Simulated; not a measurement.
# Fe/AgBr/Fe: conductance against the thickness of the layer, part 7 of 9

Aim: the conductance of Fe/AgBr/Fe junctions as the barrier thickens. Both electrodes are Fe bcc(001) sqrt2 x sqrt2; the barrier is AgBr rock salt(001) (non-polar). In the first transport cell, after relaxation, the nearest pair of electrode and barrier is Fe–Br at 2.65 Å, along the normal, at the lower face and Fe–Br at 2.65 Å, along the normal, at the upper one. All share a net of side 4.13 Å, which strains the lower electrode by +3.2 % and the barrier by +0.0 %, against typed lattice constants near PBE's. The first steps treat the bulk electrodes alone.

PBE DFT, plane waves, PAW files (the session's first sound run).

So far, conductance of the junction (G₀): step 5 (conductance, atomic planes in the barrier 2, gap between …) 0.115.

## 8. Conductance with antiparallel moments, 58 atoms, alignment antiparallel

Level of this step: PBE DFT, plane waves, PAW files; ballistic transmission by layer matching between semi-infinite leads.

The antiparallel state for this cell.

The input, input.yaml:

```yaml
crystal:
  lattice:
    - [4.13, 0.0, 0.0]
    - [0.0, 4.13, 0.0]
    - [0.0, 0.0, 58.127749437]
  atoms:
    - { symbol: Fe, position: [0.0, 0.0, 0.1204244112], spin: 2.4 }
    - { symbol: Fe, position: [0.5, 0.5, 0.1204244112], spin: 2.4 }
    - { symbol: Fe, position: [0.5, 0.0, 0.1440449929], spin: 2.4 }
    - { symbol: Fe, position: [0.0, 0.5, 0.1440449929], spin: 2.4 }
    - { symbol: Fe, position: [0.0, 0.0, 0.1676655745], spin: 2.4 }
    - { symbol: Fe, position: [0.5, 0.5, 0.1676655745], spin: 2.4 }
    - { symbol: Fe, position: [0.5, 0.0, 0.1912861562], spin: 2.4 }
    - { symbol: Fe, position: [0.0, 0.5, 0.1912861562], spin: 2.4 }
    - { symbol: Fe, position: [0.0, 0.0, 0.2149067378], spin: 2.4 }
    - { symbol: Fe, position: [0.5, 0.5, 0.2149067378], spin: 2.4 }
    - { symbol: Fe, position: [0.5, 0.0, 0.2385273195], spin: 2.4 }
    - { symbol: Fe, position: [0.0, 0.5, 0.2385273195], spin: 2.4 }
    - { symbol: Fe, position: [0.0, 0.0, 0.2621479011], spin: 2.4 }
    - { symbol: Fe, position: [0.5, 0.5, 0.2621479011], spin: 2.4 }
    - { symbol: Fe, position: [0.5, 0.0, 0.2857684828], spin: 2.4 }
    - { symbol: Fe, position: [0.0, 0.5, 0.2857684828], spin: 2.4 }
    - { symbol: Fe, position: [0.0, 0.0, 0.3093890644], spin: 2.4 }
    - { symbol: Fe, position: [0.5, 0.5, 0.3093890644], spin: 2.4 }
    - { symbol: Fe, position: [0.5, 0.0, 0.3330096461], spin: 2.4 }
    - { symbol: Fe, position: [0.0, 0.5, 0.3330096461], spin: 2.4 }
    - { symbol: Fe, position: [0.0, 0.0, 0.3566302278], spin: 2.4 }
    - { symbol: Fe, position: [0.5, 0.5, 0.3566302278], spin: 2.4 }
    - { symbol: Fe, position: [0.5, 0.0, 0.3802508094], spin: 2.4 }
    - { symbol: Fe, position: [0.0, 0.5, 0.3802508094], spin: 2.4 }
    - { symbol: Fe, position: [0.0, 0.0, 0.4040043503], spin: 2.4 }
    - { symbol: Fe, position: [0.5, 0.5, 0.4017201271], spin: 2.4 }
    - { symbol: Br, position: [0.0, 0.0, 0.4496308724] }
    - { symbol: Ag, position: [0.5, 0.5, 0.4479798076] }
    - { symbol: Br, position: [0.5, 0.5, 0.5000000329] }
    - { symbol: Ag, position: [0.0, 0.0, 0.5000000381] }
    - { symbol: Br, position: [0.0, 0.0, 0.5503692177] }
    - { symbol: Ag, position: [0.5, 0.5, 0.5520202481] }
    - { symbol: Fe, position: [0.0, 0.0, 0.5959956662], spin: -2.4 }
    - { symbol: Fe, position: [0.5, 0.5, 0.5982798623], spin: -2.4 }
    - { symbol: Fe, position: [0.5, 0.0, 0.6197491906], spin: -2.4 }
    - { symbol: Fe, position: [0.0, 0.5, 0.6197491906], spin: -2.4 }
    - { symbol: Fe, position: [0.0, 0.0, 0.6433697722], spin: -2.4 }
    - { symbol: Fe, position: [0.5, 0.5, 0.6433697722], spin: -2.4 }
    - { symbol: Fe, position: [0.5, 0.0, 0.6669903539], spin: -2.4 }
    - { symbol: Fe, position: [0.0, 0.5, 0.6669903539], spin: -2.4 }
    - { symbol: Fe, position: [0.0, 0.0, 0.6906109356], spin: -2.4 }
    - { symbol: Fe, position: [0.5, 0.5, 0.6906109356], spin: -2.4 }
    - { symbol: Fe, position: [0.5, 0.0, 0.7142315172], spin: -2.4 }
    - { symbol: Fe, position: [0.0, 0.5, 0.7142315172], spin: -2.4 }
    - { symbol: Fe, position: [0.0, 0.0, 0.7378520989], spin: -2.4 }
    - { symbol: Fe, position: [0.5, 0.5, 0.7378520989], spin: -2.4 }
    - { symbol: Fe, position: [0.5, 0.0, 0.7614726805], spin: -2.4 }
    - { symbol: Fe, position: [0.0, 0.5, 0.7614726805], spin: -2.4 }
    - { symbol: Fe, position: [0.0, 0.0, 0.7850932622], spin: -2.4 }
    - { symbol: Fe, position: [0.5, 0.5, 0.7850932622], spin: -2.4 }
    - { symbol: Fe, position: [0.5, 0.0, 0.8087138438], spin: -2.4 }
    - { symbol: Fe, position: [0.0, 0.5, 0.8087138438], spin: -2.4 }
    - { symbol: Fe, position: [0.0, 0.0, 0.8323344255], spin: -2.4 }
    - { symbol: Fe, position: [0.5, 0.5, 0.8323344255], spin: -2.4 }
    - { symbol: Fe, position: [0.5, 0.0, 0.8559550071], spin: -2.4 }
    - { symbol: Fe, position: [0.0, 0.5, 0.8559550071], spin: -2.4 }
    - { symbol: Fe, position: [0.0, 0.0, 0.8795755888], spin: -2.4 }
    - { symbol: Fe, position: [0.5, 0.5, 0.8795755888], spin: -2.4 }
magnetization:
  spin_polarized: true
kpoints:
  mp_grid: { grid: [8, 8, 1] }
scf:
  occupations: { method: fermi_dirac, width: 0.1 }
  max_iter: 150
hamiltonian:
  xc: pbe
output:
  transmission:
    kmesh: [18, 18]
    e_range: [-0.26, 0.27]
    de: 0.0375
    leads: [[10, 12], [44, 46]]
```

The run is started by

```
dft run input.yaml --threads 8 --pin off --max-ram 40960MiB --backend cuda --events-out ev --progress --plain --runs-dir out
```

Numbers of over 12 decimals in the logs are rounded to 6 here.

Output:

```text
[...]
Crystal: 58 atoms, lattice volume = 991.479 Å³
Basis set: ecut = 420 eV, 19259 PW (Γ)
Bands: 621, of which v1, the nominal top of the filled ones, is band 455 counted from 1 (454 counted from 0)
Symmetry: 8 space group operations
[...]
k-points: 15 of 64
[...]
Starting moments: Σ|m| = 124.8 μB on 52 of 58 sites
[...]
SCF iter   1: F=—  HF=-264096.074666 eV  |F-HF|=—  |Δ(HF+E_count)|=         —  Δρ=6.43e-2 (↑6.43e-2 ↓6.43e-2)  dr2=2.28e3  dr2_m=1.53e1  M=0.000 μB ∫|m|=125.879 μB  β_m=0.30  ethr=3.10e-3  ⟨swp⟩=6.8  Hψ=77770  notcnv=0  defer=1327
[...]
SCF iter   6: F=—  HF=-264098.814663 eV  |F-HF|=—  |Δ(HF+E_count)|=   3.04e-1  Δρ=4.03e-3 (↑4.03e-3 ↓4.02e-3)  dr2=8.33e0  dr2_m=1.89e-2  M=0.000 μB ∫|m|=130.838 μB  β_m=0.64  ethr=1.42e-3  ⟨swp⟩=2.1  Hψ=25207  notcnv=0  defer=2232
[...]
SCF iter  18: F=—  HF=-264098.496348 eV  |F-HF|=—  |Δ(HF+E_count)|=   1.91e-7  Δρ=2.16e-6 (↑2.16e-6 ↓2.04e-6)  dr2=2.74e-7  dr2_m=2.50e-8  M=-0.000 μB ∫|m|=130.789 μB  β_m=0.56  ethr=1.49e-10  ⟨swp⟩=1.9  Hψ=20083  notcnv=0  defer=2214
SCF iter  19: F=—  HF=-264098.496348 eV  |F-HF|=—  |Δ(HF+E_count)|=   5.17e-8  Δρ=1.29e-6 (↑1.21e-6 ↓1.29e-6)  dr2=3.09e-8  dr2_m=1.02e-8  M=-0.000 μB ∫|m|=130.790 μB  β_m=0.57  ethr=3.01e-11  ⟨swp⟩=2.0  Hψ=25388  notcnv=0  defer=2214
[...]
SCF 1 converged in 20 iterations: F = -264098.496348 eV  dr2 = 9.26e-8
[...]
SCF converged after 20 iterations
[...]
--- Transmission ---
  basis      : 145 plane waves across, 46 finite elements along
  points     : 55, standing for a mesh of 18 x 18
  on the GPU : 55 up, 55 down of these points
[...]
filled         : 18.6 meV over the level at which it is neutral
    channels       : 4.203704e0 up, 1.956790e0 down
[...]
filled         : 15.9 meV over the level at which it is neutral
    channels       : 1.932099e0 up, 4.253086e0 down
[...]
junction   : crystal 0 to crystal 1, 14.55 to 42.20 Å
    transmission   : 4.828427e-2 up, 4.794566e-2 down
[...]
resistance     : 4.6769e-2 Ω µm² beyond half of each lead's own
```

Elapsed: 3.2 min, on 1 × NVIDIA GB200 with 8 threads of Arm Neoverse V2, shared host; peak memory 3 GiB; 20 min of CPU time.

This step gave:

```yaml
free_energy: -264098.4963 eV
transmission_at_the_fermi_level_spin_up: 0.04828
transmission_at_the_fermi_level_spin_down: 0.04795
junction_conductance: 2.10e13 S/m²
error_estimates_by_source_in_the_log_s_order: 0.4, 18.9, 23.9, 44.8, 9.6 %
resistance_area_product_beyond_the_leads: 0.04677 Ω um²
```

Each spin. Table of transmission, zone mean by energy, zero at the Fermi level:

| energy (eV) | transmission, up | transmission, down |
| --- | --- | --- |
| -0.260 | 0.0317 | 0.0316 |
| -0.223 | 0.0322 | 0.0317 |
| -0.185 | 0.0376 | 0.0369 |
| -0.147 | 0.0273 | 0.0273 |
| -0.110 | 0.0203 | 0.0232 |
| -0.072 | 0.0264 | 0.0213 |
| -0.035 | 0.0395 | 0.0390 |
| 0.003 | 0.0483 | 0.0479 |
| 0.040 | 0.0554 | 0.0552 |
| 0.077 | 0.0838 | 0.0813 |
| 0.115 | 0.0714 | 0.0719 |
| 0.152 | 0.106 | 0.0947 |
| 0.190 | 0.0964 | 0.0946 |
| 0.228 | 0.0972 | 0.0928 |
| 0.265 | 0.0786 | 0.0787 |

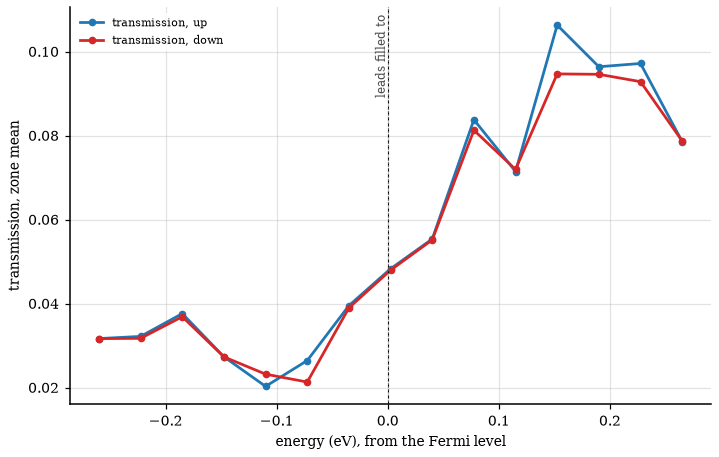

Transmission, zone mean against energy.

Each spin. Table of open channels, zone mean by energy, zero at the Fermi level:

| energy (eV) | lower lead, up | upper lead, up | lower lead, down | upper lead, down |
| --- | --- | --- | --- | --- |
| -0.260 | 4.62 | 2.99 | 3.05 | 4.62 |
| -0.223 | 4.67 | 2.86 | 2.86 | 4.65 |
| -0.185 | 4.54 | 2.60 | 2.65 | 4.68 |
| -0.147 | 4.64 | 2.46 | 2.49 | 4.51 |
| -0.110 | 4.44 | 2.23 | 2.20 | 4.46 |
| -0.072 | 4.32 | 2.07 | 2.09 | 4.33 |
| -0.035 | 4.29 | 2.06 | 2.08 | 4.34 |
| 0.003 | 4.20 | 1.93 | 1.96 | 4.25 |
| 0.040 | 3.84 | 1.82 | 1.85 | 3.89 |
| 0.077 | 3.59 | 1.81 | 1.83 | 3.64 |
| 0.115 | 3.27 | 1.71 | 1.71 | 3.36 |
| 0.152 | 2.88 | 1.82 | 1.77 | 2.94 |
| 0.190 | 2.68 | 1.83 | 1.85 | 2.69 |
| 0.228 | 2.37 | 1.94 | 1.90 | 2.39 |
| 0.265 | 2.34 | 2.02 | 1.98 | 2.34 |

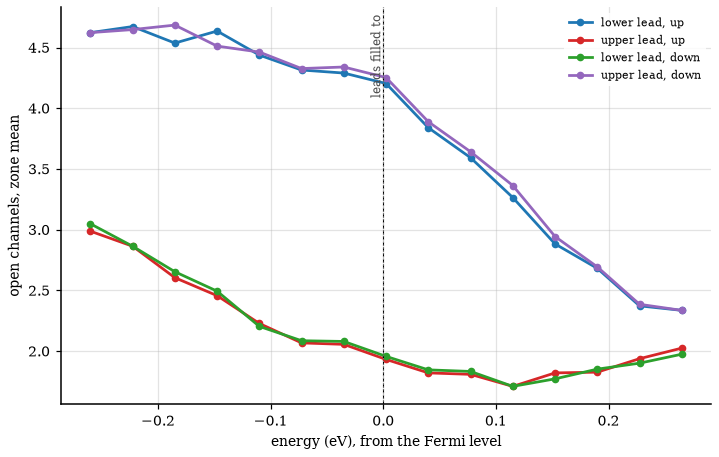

Open channels, zone mean against energy.

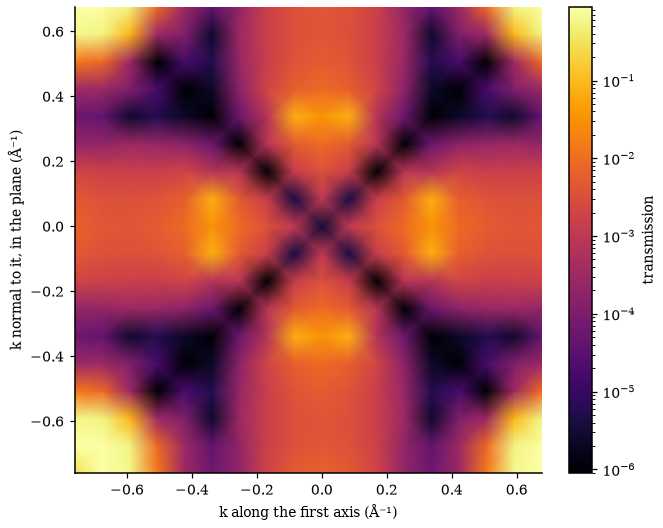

Transmission over k1 and k2. At 0.0025 eV from the Fermi level, spin up; zeros and values more than six decades under the largest are shown at that floor.

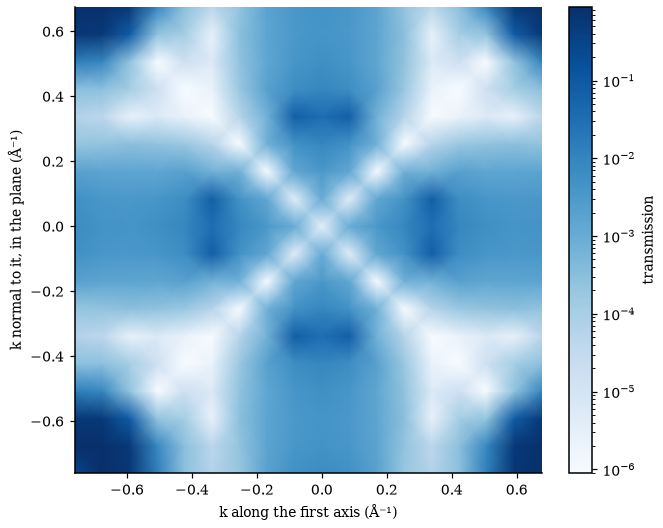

Transmission over k1 and k2. At 0.0025 eV from the Fermi level, spin dn; zeros and values more than six decades under the largest are shown at that floor.

G = 2.1e13 S/m² (1/G = 0.0476 Ω µm²), 0.64 times the parallel value. The largest error estimate is 45 %, from the leads' potential steps. In the worse lead the potential repeats within 73 meV, which the program flags as too much for a lead, so G carries that doubt.

## 9. Conductance on a fine mesh, atomic planes in the barrier 4, gap between the electrodes 14.27 Å

System of this step: Fe/AgBr/Fe. The cell holds 60 atoms: 52 Fe, 4 Br and 4 Ag. Cell: a = 4.130 Å, b = 4.130 Å, c = 61.104 Å, α = 90.0°, β = 90.0°, γ = 90.0°. Regions: left electrode, 26 atoms (26 Fe); barrier, 8 atoms (4 Br and 4 Ag); right electrode, 26 atoms (26 Fe). Vacuum lies along c.

Barrier layers are added or taken out in the middle, and the relaxed faces stay.

The input, input.yaml:

```yaml
crystal:
  lattice:
    - [4.13, 0.0, 0.0]
    - [0.0, 4.13, 0.0]
    - [0.0, 0.0, 61.1035819784]
  atoms:
    - { symbol: Fe, position: [0.0, 0.0, 0.1145595687], spin: 2.4 }
    - { symbol: Fe, position: [0.5, 0.5, 0.1145595687], spin: 2.4 }
    - { symbol: Fe, position: [0.5, 0.0, 0.137029794], spin: 2.4 }
    - { symbol: Fe, position: [0.0, 0.5, 0.137029794], spin: 2.4 }
    - { symbol: Fe, position: [0.0, 0.0, 0.1595000193], spin: 2.4 }
    - { symbol: Fe, position: [0.5, 0.5, 0.1595000193], spin: 2.4 }
    - { symbol: Fe, position: [0.5, 0.0, 0.1819702446], spin: 2.4 }
    - { symbol: Fe, position: [0.0, 0.5, 0.1819702446], spin: 2.4 }
    - { symbol: Fe, position: [0.0, 0.0, 0.2044404698], spin: 2.4 }
    - { symbol: Fe, position: [0.5, 0.5, 0.2044404698], spin: 2.4 }
    - { symbol: Fe, position: [0.5, 0.0, 0.2269106951], spin: 2.4 }
    - { symbol: Fe, position: [0.0, 0.5, 0.2269106951], spin: 2.4 }
    - { symbol: Fe, position: [0.0, 0.0, 0.2493809204], spin: 2.4 }
    - { symbol: Fe, position: [0.5, 0.5, 0.2493809204], spin: 2.4 }
    - { symbol: Fe, position: [0.5, 0.0, 0.2718511457], spin: 2.4 }
    - { symbol: Fe, position: [0.0, 0.5, 0.2718511457], spin: 2.4 }
    - { symbol: Fe, position: [0.0, 0.0, 0.2943213709], spin: 2.4 }
    - { symbol: Fe, position: [0.5, 0.5, 0.2943213709], spin: 2.4 }
    - { symbol: Fe, position: [0.5, 0.0, 0.3167915962], spin: 2.4 }
    - { symbol: Fe, position: [0.0, 0.5, 0.3167915962], spin: 2.4 }
    - { symbol: Fe, position: [0.0, 0.0, 0.3392618215], spin: 2.4 }
    - { symbol: Fe, position: [0.5, 0.5, 0.3392618215], spin: 2.4 }
    - { symbol: Fe, position: [0.5, 0.0, 0.3617320467], spin: 2.4 }
    - { symbol: Fe, position: [0.0, 0.5, 0.3617320467], spin: 2.4 }
    - { symbol: Fe, position: [0.0, 0.0, 0.3843287559], spin: 2.4 }
    - { symbol: Fe, position: [0.5, 0.5, 0.3821557777], spin: 2.4 }
    - { symbol: Br, position: [0.0, 0.0, 0.4277332006] }
    - { symbol: Ag, position: [0.5, 0.5, 0.4261625451] }
    - { symbol: Br, position: [0.5, 0.5, 0.4756493104] }
    - { symbol: Ag, position: [0.0, 0.0, 0.4756493153] }
    - { symbol: Br, position: [0.0, 0.0, 0.5243507522] }
    - { symbol: Ag, position: [0.5, 0.5, 0.5243507571] }
    - { symbol: Br, position: [0.5, 0.5, 0.572266885] }
    - { symbol: Ag, position: [0.0, 0.0, 0.5738375079] }
    - { symbol: Fe, position: [0.5, 0.5, 0.6156712597], spin: 2.4 }
    - { symbol: Fe, position: [0.0, 0.0, 0.6178442122], spin: 2.4 }
    - { symbol: Fe, position: [0.0, 0.5, 0.6382679533], spin: 2.4 }
    - { symbol: Fe, position: [0.5, 0.0, 0.6382679533], spin: 2.4 }
    - { symbol: Fe, position: [0.5, 0.5, 0.6607381785], spin: 2.4 }
    - { symbol: Fe, position: [0.0, 0.0, 0.6607381785], spin: 2.4 }
    - { symbol: Fe, position: [0.0, 0.5, 0.6832084038], spin: 2.4 }
    - { symbol: Fe, position: [0.5, 0.0, 0.6832084038], spin: 2.4 }
    - { symbol: Fe, position: [0.5, 0.5, 0.7056786291], spin: 2.4 }
    - { symbol: Fe, position: [0.0, 0.0, 0.7056786291], spin: 2.4 }
    - { symbol: Fe, position: [0.0, 0.5, 0.7281488543], spin: 2.4 }
    - { symbol: Fe, position: [0.5, 0.0, 0.7281488543], spin: 2.4 }
    - { symbol: Fe, position: [0.5, 0.5, 0.7506190796], spin: 2.4 }
    - { symbol: Fe, position: [0.0, 0.0, 0.7506190796], spin: 2.4 }
    - { symbol: Fe, position: [0.0, 0.5, 0.7730893049], spin: 2.4 }
    - { symbol: Fe, position: [0.5, 0.0, 0.7730893049], spin: 2.4 }
    - { symbol: Fe, position: [0.5, 0.5, 0.7955595302], spin: 2.4 }
    - { symbol: Fe, position: [0.0, 0.0, 0.7955595302], spin: 2.4 }
    - { symbol: Fe, position: [0.0, 0.5, 0.8180297554], spin: 2.4 }
    - { symbol: Fe, position: [0.5, 0.0, 0.8180297554], spin: 2.4 }
    - { symbol: Fe, position: [0.5, 0.5, 0.8404999807], spin: 2.4 }
    - { symbol: Fe, position: [0.0, 0.0, 0.8404999807], spin: 2.4 }
    - { symbol: Fe, position: [0.0, 0.5, 0.862970206], spin: 2.4 }
    - { symbol: Fe, position: [0.5, 0.0, 0.862970206], spin: 2.4 }
    - { symbol: Fe, position: [0.5, 0.5, 0.8854404313], spin: 2.4 }
    - { symbol: Fe, position: [0.0, 0.0, 0.8854404313], spin: 2.4 }
magnetization:
  spin_polarized: true
kpoints:
  mp_grid: { grid: [8, 8, 1] }
scf:
  occupations: { method: fermi_dirac, width: 0.1 }
  max_iter: 150
hamiltonian:
  xc: pbe
output:
  transmission:
    kmesh: [18, 18]
    e_range: [-0.26, 0.27]
    de: 0.0375
    leads: [[10, 12], [46, 48]]
```

Output:

```text
[...]
Crystal: 60 atoms, lattice volume = 1042.238 Å³
Basis set: ecut = 420 eV, 20285 PW (Γ)
Bands: 637, of which v1, the nominal top of the filled ones, is band 468 counted from 1 (467 counted from 0)
Symmetry: 16 space group operations
[...]
SCF 1 converged in 19 iterations: F = -274472.867583 eV  dr2 = 9.17e-8
[...]
SCF converged after 19 iterations
[...]
--- Transmission ---
  basis      : 145 plane waves across, 53 finite elements along
  points     : 55, standing for a mesh of 18 x 18
[...]
filled         : 18.4 meV over the level at which it is neutral
    channels       : 4.203704e0 up, 1.956790e0 down
[...]
filled         : 15.8 meV over the level at which it is neutral
    channels       : 4.253086e0 up, 1.932099e0 down
[...]
junction   : crystal 0 to crystal 1, 14.55 to 45.18 Å
    transmission   : 2.398211e-2 up, 4.525797e-3 down
[...]
resistance     : 1.5296e-1 Ω µm² beyond half of each lead's own
```

The job ended after 3.1 min (1 × NVIDIA GB200 with 8 threads; peak memory 2.7 GiB; 20 min of CPU time).

Each spin. The transmission, zone mean by energy, zero at the Fermi level:

| energy (eV) | transmission, up | transmission, down |
| --- | --- | --- |
| -0.260 | 0.0148 | 0.021 |
| -0.223 | 0.0154 | 0.0202 |
| -0.185 | 0.0160 | 0.0278 |
| -0.147 | 0.0162 | 0.00991 |
| -0.110 | 0.0191 | 0.00414 |
| -0.072 | 0.0203 | 0.00381 |
| -0.035 | 0.0204 | 0.00366 |
| 0.003 | 0.0240 | 0.00453 |
| 0.040 | 0.0263 | 0.00498 |
| 0.077 | 0.0264 | 0.0266 |
| 0.115 | 0.0268 | 0.0341 |
| 0.152 | 0.0278 | 0.0447 |
| 0.190 | 0.0277 | 0.0183 |
| 0.228 | 0.0275 | 0.0388 |
| 0.265 | 0.0278 | 0.0166 |

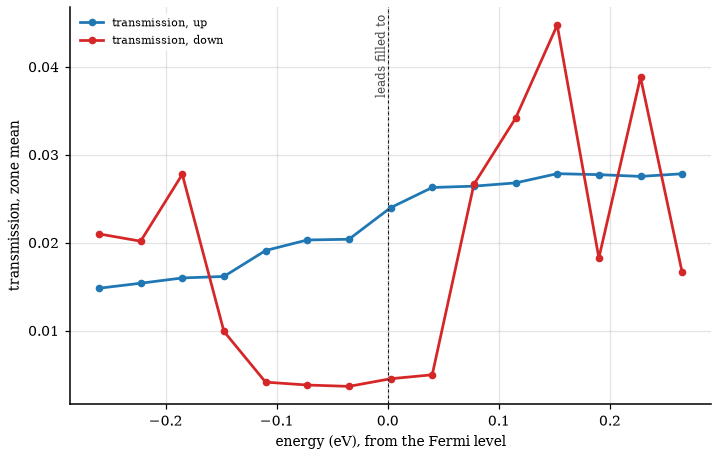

Transmission, zone mean against energy.

G = 6.5e12 S/m² (1/G = 0.154 Ω µm²), 0.20 times the step before of this kind. The largest error estimate is 52 %, from the leads' potential steps. In the worse lead the potential repeats within 73 meV, which the program flags as too much for a lead, so G carries that doubt.

[end of part 7 of 9]

[Logs are printed without paths, hosts, clocks, repeated set-up lines and the standing remarks that a program may print on its own settings, such as how far it seeks lower states.]

[Hosts, paths, dates, database ids (printed as entryN), source tags and the programs' standing remarks are cut or masked in the printed files.]
